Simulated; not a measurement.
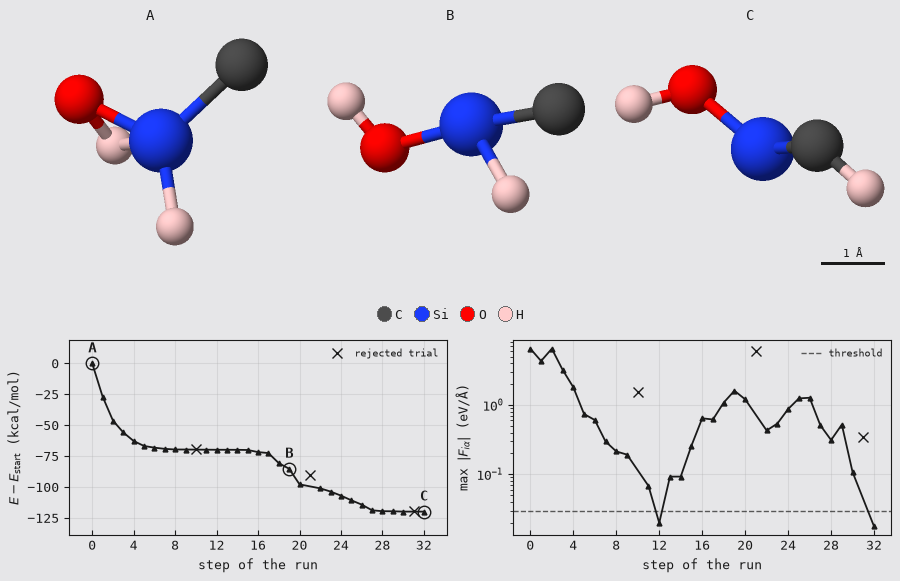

Frames of a relaxation of CH₂OSi, marked on the history of the run. A ball-and-stick model, seen at a tilt.

The calculation used an electronic-structure code, RKS PBE-D4/def2-SVP. (force threshold 0.03 eV/Å; at most 250 steps)

**What happens along the run?**

An H atom moves most after the best rigid fit: 1.74 Å. By element the largest moves are H 1.74 Å, C 1.49 Å, O 0.93 Å, Si 0.56 Å. Among the contacts that change: C–H 2.802 → 1.104 Å, H–Si 1.483 → 2.541 Å, H–Si 1.420 → 2.264 Å, H–O 1.199 → 0.976 Å. New bonds form, among them: C–H (2.80 → 1.10 Å). Bonds break, among them: H–Si (1.42 → 2.26 Å), H–Si (1.48 → 2.54 Å). Among the angles between lasting bonds that change: Si–O–H 61.3° → 114.8°, C–Si–O 111.4° → 137.7°. Among other motions, groups turn about O–Si by about 150°. After 29 accepted moves (32 points after the start) the energy has fallen by 119.8 kcal/mol. Largest force component: 6.5 eV/Å at the start, 0.018 eV/Å at the end. The line search rejected the trial steps at points 10, 21, 31 of the run, counted from 0. The forces were under the threshold at step 12 (counted from 0), but the run went on from there. From step 0 to 19: an H atom moves most (1.30 Å), energy −85.1 kcal/mol. From step 19 to 32: an H atom moves most (1.08 Å), energy −34.6 kcal/mol.

```tsv
step	E − E(0), kcal/mol	largest force component, eV/Å	note
0	0.00	6.4976	
1	-26.81	4.3063	
2	-46.23	6.4832	
3	-55.80	3.2245	
4	-62.72	1.8023	
5	-66.71	0.7406	
6	-68.07	0.6066	
7	-69.04	0.2974	
8	-69.55	0.2138	
9	-69.58	0.1920	
10	-69.01	1.5307	rejected
11	-69.72	0.0679	
12	-69.77	0.0199	
13	-69.78	0.0925	
15	-69.95	0.2588	
16	-71.66	0.6420	
17	-72.45	0.6175	
18	-80.60	1.0817	
19	-85.14	1.6050	
20	-97.73	1.2068	
22	-100.97	0.4284	
23	-103.57	0.5400	
24	-106.84	0.8731	
25	-110.64	1.2439	
26	-114.11	1.2709	
27	-118.71	0.5083	
29	-119.49	0.5205	
30	-119.76	0.1074	
31	-119.48	0.3431	rejected
32	-119.78	0.0177
```

Timing: the run behind this (5 atoms in its input) needed 26 s of wall time on 2 threads of Arm Neoverse V1. The command was `dft run in.yaml --threads 2 --pin off --events-out ev --progress --plain --max-ram 4352MiB`. The host was shared, so the time is rough. The program was a development build.
